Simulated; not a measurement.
## Run report: AlPH5OF, nudged elastic band

System: AlPH5OF.
Method: RKS BHLYP-D4/6-31G*.

It belongs to a series of runs on one base structure; here: band between the two ends.

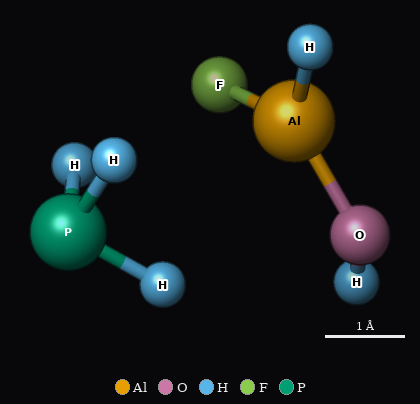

**Figure 1.** The starting structure (ball-and-stick view, seen at a tilt). Sticks mark near contacts. Bond lengths as drawn: Al–F 1.64 Å, Al–H 1.56 Å, Al–O 1.69 Å, H–O 0.95 Å and H–P 1.41 Å.

**Input**
```yaml
crystal:
  periodic: [false, false, false]
  atoms:
    - { symbol: Al, position_ang: [0.189936, -0.12497, 0.24052] }
    - { symbol: O, position_ang: [-0.331761, -0.78733, 1.703208] }
    - { symbol: H, position_ang: [-1.243958, -0.867056, 1.967395] }
    - { symbol: H, position_ang: [1.704425, -0.117449, -0.122245] }
    - { symbol: F, position_ang: [-0.924998, 0.405017, -0.846405] }
    - { symbol: P, position_ang: [0.249586, 3.165734, 1.408343] }
    - { symbol: H, position_ang: [1.535991, 2.727984, 1.030023] }
    - { symbol: H, position_ang: [-0.383403, 2.694535, 0.238644] }
    - { symbol: H, position_ang: [-0.039517, 2.014934, 2.172118] }
basis:
  gaussian: { orbitals: "6-31G*" }
hamiltonian:
  xc: { name: BHLYP }
  dispersion: d4
neb:
  order_check: false
  images: 6
  f_tol: 0.05
  max_iterations: 60
  climbing: false
  final_atoms:
    - { symbol: Al, position_ang: [0.36265733, 0.55097923, 0.29137423] }
    - { symbol: O, position_ang: [-0.35480671, -0.2609391, 1.97988887] }
    - { symbol: H, position_ang: [-1.18568769, -0.68134167, 1.73072996] }
    - { symbol: H, position_ang: [1.68025327, -0.25159041, -0.0291818] }
    - { symbol: F, position_ang: [-1.02025182, 0.08426074, -0.51904956] }
    - { symbol: P, position_ang: [0.39443969, 2.77216121, 1.06427739] }
    - { symbol: H, position_ang: [1.69723727, 3.11708469, 0.65355368] }
    - { symbol: H, position_ang: [-0.26605282, 3.37371534, -0.02556387] }
    - { symbol: H, position_ang: [-0.55148753, 0.40706897, 2.64557209] }
  initial_path:
    images:
      - { positions_ang: [[0.189936, -0.12497, 0.24052], [-0.331761, -0.78733, 1.703208], [-1.243958, -0.867056, 1.967395], [1.704425, -0.117449, -0.122245], [-0.924998, 0.405017, -0.846405], [0.249586, 3.165734, 1.408343], [1.535991, 2.727984, 1.030023], [-0.383403, 2.694535, 0.238644], [-0.039517, 2.014934, 2.172118]] }
      - { positions_ang: [[0.17333393, -0.08421346, 0.16524378], [-0.24960749, -0.57176988, 1.81633804], [-1.16289752, -0.7261447, 2.07768213], [1.65753384, -0.05142429, -0.28352139], [-1.01907108, 0.27610704, -0.88674647], [0.18828771, 2.96006365, 1.24692698], [1.23499348, 2.65907291, 1.36156831], [-0.02506303, 2.85854809, 0.18263761], [-0.04120884, 1.79115965, 2.11147201]] }
      - { positions_ang: [[0.15673187, -0.04345693, 0.08996756], [-0.16745398, -0.35620977, 1.92946808], [-1.08183704, -0.58523341, 2.18796925], [1.61064269, 0.01460043, -0.44479778], [-1.11314416, 0.14719708, -0.92708794], [0.12698942, 2.75439329, 1.08551096], [0.93399595, 2.59016183, 1.69311362], [0.33327693, 3.02256118, 0.12663122], [-0.04290068, 1.56738529, 2.05082603]] }
      - { positions_ang: [[0.1401298, -0.00270039, 0.01469135], [-0.08530048, -0.14064965, 2.04259813], [-1.00077656, -0.44432211, 2.29825638], [1.56375153, 0.08062514, -0.60607417], [-1.20721723, 0.01828712, -0.96742942], [0.06569113, 2.54872294, 0.92409494], [0.63299843, 2.52125074, 2.02465893], [0.6916169, 3.18657428, 0.07062483], [-0.04459251, 1.34361094, 1.99018004]] }
      - { positions_ang: [[0.16480428, 0.09386379, 0.02195624], [-0.08859272, -0.06545095, 2.08212397], [-0.99245223, -0.41779149, 2.26444708], [1.56029842, 0.06146208, -0.59277943], [-1.22082492, -0.0275352, -0.92066435], [0.08638451, 2.49249825, 0.87494271], [0.65603361, 2.57683656, 1.9708776], [0.70838121, 3.28360004, 0.03288085], [-0.11773116, 1.11391593, 2.05781634]] }
      - { positions_ang: [[0.2307553, 0.2462356, 0.11176223], [-0.17733072, -0.13061367, 2.0480456], [-1.05686405, -0.50564155, 2.08654138], [1.60028337, -0.04288875, -0.40491355], [-1.15396722, 0.00973012, -0.78679276], [0.18906957, 2.58571924, 0.93805427], [1.0031015, 2.75691927, 1.53176962], [0.38356987, 3.31363847, 0.01339928], [-0.26231662, 0.87830028, 2.25373492]] }
      - { positions_ang: [[0.29670631, 0.39860742, 0.20156823], [-0.26606871, -0.19577638, 2.01396724], [-1.12127587, -0.59349161, 1.90863567], [1.64026832, -0.14723958, -0.21704767], [-1.08710952, 0.04699543, -0.65292116], [0.29175463, 2.67894022, 1.00116583], [1.35016939, 2.93700198, 1.09266165], [0.05875852, 3.3436769, -0.0060823], [-0.40690207, 0.64268463, 2.44965351]] }
      - { positions_ang: [[0.36265733, 0.55097923, 0.29137423], [-0.35480671, -0.2609391, 1.97988887], [-1.18568769, -0.68134167, 1.73072996], [1.68025327, -0.25159041, -0.0291818], [-1.02025182, 0.08426074, -0.51904956], [0.39443969, 2.77216121, 1.06427739], [1.69723727, 3.11708469, 0.65355368], [-0.26605282, 3.37371534, -0.02556387], [-0.55148753, 0.40706897, 2.64557209]] }
```

Launched with:
```bash
dft run input.yaml --threads 1 --pin off --max-ram 2048MiB --backend cpu --events-out ev --progress --plain --runs-dir out
```

**Log**
```
Engine: dft, aarch64-unknown-linux-gnu
Functional definition: BHLYP
  parameter a = 0.5
  exchange = (1 - a)*b88_x + a*exact_x
  correlation = lyp_c
786 factors; integrals over basis functions are off by at most 6.0e-4 eV
mean field evaluation 1: about -20725.5615 eV, gradient 5.5e1 eV
mean field evaluation 2: about -20723.1910 eV, gradient 6.7e1 eV
mean field evaluation 4: about -20730.6816 eV, gradient 2.2e0 eV
mean field evaluation 8: about -20730.7216 eV, gradient 5.8e-2 eV
mean field -20730.72164277 eV, -761.8399685838 hartree, gradient 7.4e-5 eV, S^2 0.000000; 0 other end points of the search recorded, 0 dependent functions left out
the calculation of the forces begins
reference -20730.72183137 eV, -761.8399755151 hartree; 25, 25 occupied and 53, 53 virtual orbitals, 786 factors
786 factors; integrals over basis functions are off by at most 5.9e-4 eV
mean field evaluation 16: about -20727.1337 eV, gradient 4.6e1 eV
mean field -20730.68258941 eV, -761.8385333993 hartree, gradient 1.7e-5 eV, S^2 0.000000; 0 other end points of the search recorded, 0 dependent functions left out
[... from here on the field's lines of each further geometry are left out, up to the last ...]
NEB iter   1: max|band force component| = 2.447e1 eV/Å  barrier→ = 9.9409 eV  barrier← = 9.9192 eV  Δτ_max = 0.2000 Å  (203 SCF iters)
NEB iter   2: max|band force component| = 9.975e0 eV/Å  barrier→ = 3.6648 eV  barrier← = 3.6431 eV  Δτ_max = 0.2000 Å  (177 SCF iters)
NEB iter   3: max|band force component| = 4.990e0 eV/Å  barrier→ = 1.8037 eV  barrier← = 1.7820 eV  Δτ_max = 0.2000 Å  (171 SCF iters)
NEB iter   4: max|band force component| = 1.840e0 eV/Å  barrier→ = 1.3261 eV  barrier← = 1.3044 eV  Δτ_max = 0.2000 Å  (167 SCF iters)
NEB iter   5: max|band force component| = 1.676e0 eV/Å  barrier→ = 1.0491 eV  barrier← = 1.0274 eV  Δτ_max = 0.1987 Å  (170 SCF iters)
NEB iter   6: max|band force component| = 8.270e-1 eV/Å  barrier→ = 0.8582 eV  barrier← = 0.8365 eV  Δτ_max = 0.1162 Å  (169 SCF iters)
NEB iter   7: max|band force component| = 5.444e-1 eV/Å  barrier→ = 0.7707 eV  barrier← = 0.7490 eV  Δτ_max = 0.1091 Å  (164 SCF iters)
NEB iter   8: max|band force component| = 2.303e-1 eV/Å  barrier→ = 0.9830 eV  barrier← = 0.9613 eV  Δτ_max = 0.1384 Å  (172 SCF iters)
NEB iter   9: max|band force component| = 1.445e-1 eV/Å  barrier→ = 0.9067 eV  barrier← = 0.8850 eV  Δτ_max = 0.2000 Å  (167 SCF iters)
NEB iter  10: max|band force component| = 2.157e-1 eV/Å  barrier→ = 0.9025 eV  barrier← = 0.8808 eV  Δτ_max = 0.0999 Å  (164 SCF iters)
NEB iter  11: max|band force component| = 2.092e-1 eV/Å  barrier→ = 0.9188 eV  barrier← = 0.8971 eV  Δτ_max = 0.1003 Å  (170 SCF iters)
NEB iter  12: max|band force component| = 4.039e-1 eV/Å  barrier→ = 0.9805 eV  barrier← = 0.9588 eV  Δτ_max = 0.0501 Å  (170 SCF iters)
NEB iter  13: max|band force component| = 1.464e-1 eV/Å  barrier→ = 0.9345 eV  barrier← = 0.9128 eV  Δτ_max = 0.1003 Å  (173 SCF iters)
NEB iter  14: max|band force component| = 1.254e-1 eV/Å  barrier→ = 0.9202 eV  barrier← = 0.8985 eV  Δτ_max = 0.1001 Å  (170 SCF iters)
NEB iter  15: max|band force component| = 1.093e-1 eV/Å  barrier→ = 0.9566 eV  barrier← = 0.9349 eV  Δτ_max = 0.1001 Å  (170 SCF iters)
NEB iter  16: max|band force component| = 1.249e-1 eV/Å  barrier→ = 0.9699 eV  barrier← = 0.9482 eV  Δτ_max = 0.0500 Å  (166 SCF iters)
NEB iter  17: max|band force component| = 1.014e-1 eV/Å  barrier→ = 0.9814 eV  barrier← = 0.9597 eV  Δτ_max = 0.0502 Å  (171 SCF iters)
NEB iter  18: max|band force component| = 1.014e-1 eV/Å  barrier→ = 0.9930 eV  barrier← = 0.9713 eV  Δτ_max = 0.0499 Å  (170 SCF iters)
NEB iter  19: max|band force component| = 7.479e-2 eV/Å  barrier→ = 0.9774 eV  barrier← = 0.9557 eV  Δτ_max = 0.0291 Å  (170 SCF iters)
NEB iter  20: max|band force component| = 6.745e-2 eV/Å  barrier→ = 0.9751 eV  barrier← = 0.9534 eV  Δτ_max = 0.0081 Å  (137 SCF iters)
NEB iter  21: max|band force component| = 5.882e-2 eV/Å  barrier→ = 0.9735 eV  barrier← = 0.9518 eV  Δτ_max = 0.0048 Å  (130 SCF iters)
the calculation of the forces begins
reference -20730.63827988 eV, -761.8369050542 hartree; 25, 25 occupied and 53, 53 virtual orbitals, 786 factors
786 factors; integrals over basis functions are off by at most 6.7e-4 eV
mean field -20729.72236024 eV, -761.8032456285 hartree, gradient 9.5e-6 eV, S^2 0.000000; 1 other end points of the search recorded, 0 dependent functions left out
the calculation of the forces begins
reference -20729.72254259 eV, -761.8032523298 hartree; 25, 25 occupied and 53, 53 virtual orbitals, 786 factors
NEB iter  22: max|band force component| = 2.487e-2 eV/Å  barrier→ = 0.9731 eV  barrier← = 0.9514 eV  Δτ_max = 0.0000 Å  (279 SCF iters)
```

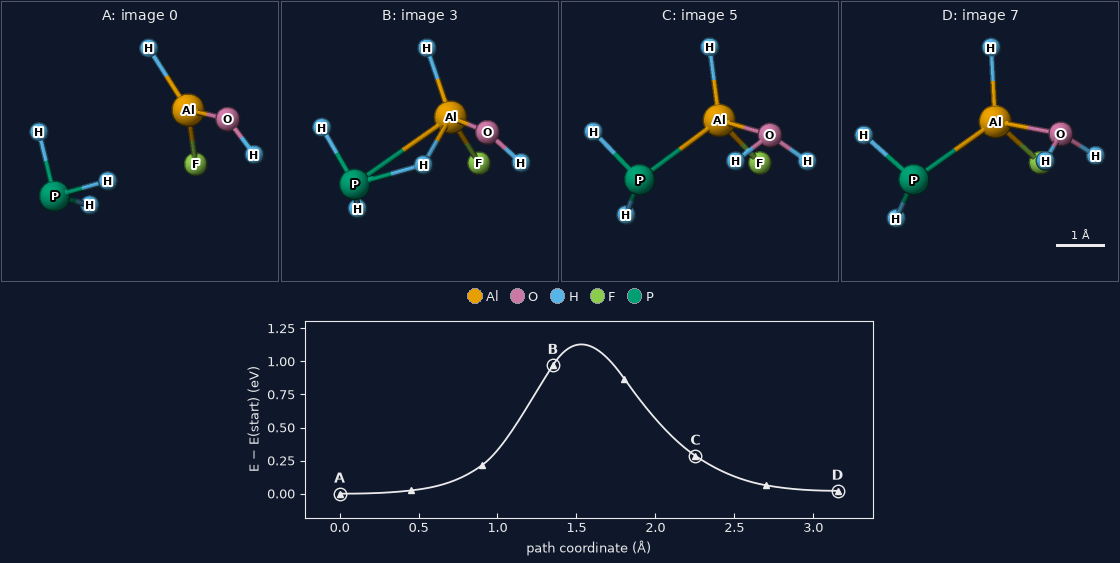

**Figure 2.** Images of the last band (counted from 0; ball-and-stick, seen at a tilt) above the energy along the path; the line is a cubic interpolation that uses the forces. The highest image is number 3, 0.973 eV above the start and 0.951 eV above the end; the end lies 0.022 eV above the start. The path is 3.15 Å long. The band converged in 22 iterations.

```
Total energy: -20729.94735364 eV, -761.8115139833 hartree
Atom 0 at     0.333184     0.254827     0.291447 Å, force    -0.174206    -0.657586     0.171936 eV/Å
Atom 1 at    -0.341918    -0.279556     1.841705 Å, force     0.068721    -0.518622    -0.209467 eV/Å
Atom 2 at    -1.251161    -0.574454     1.890373 Å, force    -0.020419    -0.127957    -0.032010 eV/Å
Atom 3 at     1.834380    -0.039781    -0.033260 Å, force    -0.019296     0.144557     0.020180 eV/Å
Atom 4 at    -0.799527     0.236010    -0.904826 Å, force     0.018898     0.134191    -0.055838 eV/Å
Atom 5 at     0.110885     2.688814     1.478147 Å, force    -0.128152     0.276986     0.341407 eV/Å
Atom 6 at     1.487591     2.690930     1.171537 Å, force    -0.132684    -0.285441     0.089757 eV/Å
Atom 7 at    -0.354942     2.910001     0.162752 Å, force    -0.048960    -0.345812     0.148003 eV/Å
Atom 8 at    -0.262190     1.224607     1.893725 Å, force     0.436097     1.379683    -0.473968 eV/Å
Dipole moment:    -0.067169     0.094472     0.135447 e Å
this run last wrote the band of iteration 22 to [file]
```

**The last band as extended XYZ (Å, eV, eV/Å)**
```
9
Properties=species:S:1:pos:R:3:forces:R:3 image=0 energy=-20730.92024
Al    0.1899   -0.1250    0.2405    0.0145  -0.0058  -0.0015
O    -0.3318   -0.7873    1.7032    0.0180  -0.0087   0.0204
H    -1.2440   -0.8671    1.9674   -0.0167   0.0031  -0.0098
H     1.7044   -0.1174   -0.1222   -0.0009   0.0008   0.0019
F    -0.9250    0.4050   -0.8464   -0.0162   0.0060  -0.0124
P     0.2496    3.1657    1.4083    0.0208  -0.0131  -0.0278
H     1.5360    2.7280    1.0300   -0.0230   0.0126   0.0061
H    -0.3834    2.6945    0.2386    0.0072   0.0072   0.0202
H    -0.0395    2.0149    2.1721   -0.0037  -0.0022   0.0030
9
Properties=species:S:1:pos:R:3:forces:R:3 image=1 energy=-20730.89592
Al    0.2219   -0.0819    0.2480   -0.0049  -0.0475  -0.0113
O    -0.2964   -0.6682    1.7497   -0.0104  -0.0613  -0.0255
H    -1.2176   -0.6986    1.9962    0.0004  -0.0414   0.0091
H     1.7346   -0.0658   -0.1222   -0.0026  -0.0120   0.0055
F    -0.9110    0.3349   -0.8691    0.0029   0.0166  -0.0071
P     0.2077    3.0390    1.4865    0.0073   0.0601  -0.0029
H     1.5077    2.6709    1.0867    0.0046   0.0125  -0.0034
H    -0.3727    2.8179    0.2208   -0.0002  -0.0096  -0.0029
H    -0.1179    1.7632    1.9950    0.0029   0.0826   0.0386
9
Properties=species:S:1:pos:R:3:forces:R:3 image=2 energy=-20730.70538
Al    0.2730    0.0608    0.2858   -0.0527  -0.4034   0.0038
O    -0.3041   -0.4682    1.8050    0.0103  -0.3978  -0.1336
H    -1.2409   -0.5912    1.9434   -0.0160  -0.0708   0.0332
H     1.7889   -0.0179   -0.0696   -0.0155   0.0771   0.0300
F    -0.8533    0.2813   -0.8928    0.0098   0.0923  -0.0366
P     0.1430    2.8542    1.5160    0.0063   0.3577   0.0884
H     1.4838    2.6375    1.1394   -0.0557  -0.0882   0.0334
H    -0.3666    2.8466    0.2002   -0.0097  -0.1417   0.0609
H    -0.1676    1.5084    1.8643    0.1233   0.5748  -0.0795
9
Properties=species:S:1:pos:R:3:forces:R:3 image=3 energy=-20729.94717
Al    0.3332    0.2548    0.2914   -0.1742  -0.6576   0.1719
O    -0.3419   -0.2796    1.8417    0.0687  -0.5186  -0.2095
H    -1.2512   -0.5745    1.8904   -0.0204  -0.1280  -0.0320
H     1.8344   -0.0398   -0.0333   -0.0193   0.1446   0.0202
F    -0.7995    0.2360   -0.9048    0.0189   0.1342  -0.0558
P     0.1109    2.6888    1.4781   -0.1282   0.2770   0.3414
H     1.4876    2.6909    1.1715   -0.1327  -0.2854   0.0898
H    -0.3549    2.9100    0.1628   -0.0490  -0.3458   0.1480
H    -0.2622    1.2246    1.8937    0.4361   1.3797  -0.4740
9
Properties=species:S:1:pos:R:3:forces:R:3 image=4 energy=-20730.05004
Al    0.3613    0.3977    0.2448    0.1934   0.6272  -0.1925
O    -0.3540   -0.1585    1.8989   -0.0713   0.4741   0.1863
H    -1.2439   -0.5294    1.9290    0.0211   0.1217   0.0488
H     1.8136   -0.0925   -0.0602    0.0142  -0.1390  -0.0151
F    -0.8399    0.2069   -0.8740   -0.0238  -0.1267   0.0560
P     0.1679    2.6406    1.3846    0.1327  -0.2154  -0.3628
H     1.5391    2.7484    1.1198    0.1359   0.2909  -0.0916
H    -0.3364    2.9929    0.1264    0.0531   0.3447  -0.1504
H    -0.3514    0.9052    2.0222   -0.4552  -1.3776   0.5213
9
Properties=species:S:1:pos:R:3:forces:R:3 image=5 energy=-20730.63357
Al    0.3582    0.4663    0.2077    0.0586   0.1524  -0.0662
O    -0.3669   -0.1770    1.9327   -0.0391  -0.0736   0.0154
H    -1.2536   -0.5497    1.9488   -0.0239  -0.1060  -0.0612
H     1.7448   -0.2019   -0.1032   -0.0239  -0.1215   0.0101
F    -0.9233    0.1666   -0.8019   -0.0149  -0.0913   0.0655
P     0.2717    2.6069    1.2419    0.0961  -0.0651  -0.2392
H     1.6274    2.8776    1.0147    0.0801   0.3005  -0.0800
H    -0.2805    3.1799    0.0890    0.0710   0.3441  -0.0674
H    -0.4215    0.7427    2.2618   -0.2039  -0.3397   0.4231
9
Properties=species:S:1:pos:R:3:forces:R:3 image=6 energy=-20730.85731
Al    0.3551    0.4974    0.2150    0.0022   0.0148   0.0139
O    -0.3533   -0.2108    1.9525   -0.0142  -0.0133  -0.0064
H    -1.2102   -0.6424    1.8745    0.0069  -0.0537  -0.0655
H     1.6941   -0.2697   -0.0947   -0.0145  -0.0330   0.0183
F    -0.9862    0.0985   -0.6831   -0.0132  -0.0259   0.0425
P     0.3313    2.6690    1.1292    0.0287   0.0282  -0.0482
H     1.6622    3.0394    0.8721    0.0218   0.0800  -0.0433
H    -0.2593    3.3408    0.0449    0.0254   0.0869  -0.0171
H    -0.4775    0.5892    2.4814   -0.0432  -0.0839   0.1056
9
Properties=species:S:1:pos:R:3:forces:R:3 image=7 energy=-20730.89854
Al    0.3627    0.5510    0.2914    0.0184  -0.0108  -0.0083
O    -0.3548   -0.2609    1.9799    0.0035   0.0130   0.0018
H    -1.1857   -0.6813    1.7307   -0.0090  -0.0055  -0.0032
H     1.6803   -0.2516   -0.0292   -0.0035   0.0080   0.0054
F    -1.0203    0.0843   -0.5191   -0.0094   0.0014  -0.0061
P     0.3944    2.7722    1.0643    0.0088   0.0055  -0.0026
H     1.6972    3.1171    0.6536   -0.0066  -0.0045   0.0012
H    -0.2661    3.3737   -0.0256   -0.0037  -0.0042   0.0037
H    -0.5515    0.4071    2.6456    0.0015  -0.0029   0.0080
```

**Summary**

```tsv
quantity	value
outcome	converged
highest image above the start	0.973 eV
highest image above the end	0.951 eV
hardware	1 thread of Arm Neoverse V2, 24 GiB of memory available, shared host
wall time	6.3 min
peak memory	0.15 GiB
```

**Remarks**

Whether the highest image is a saddle point, and of what order, was not checked.
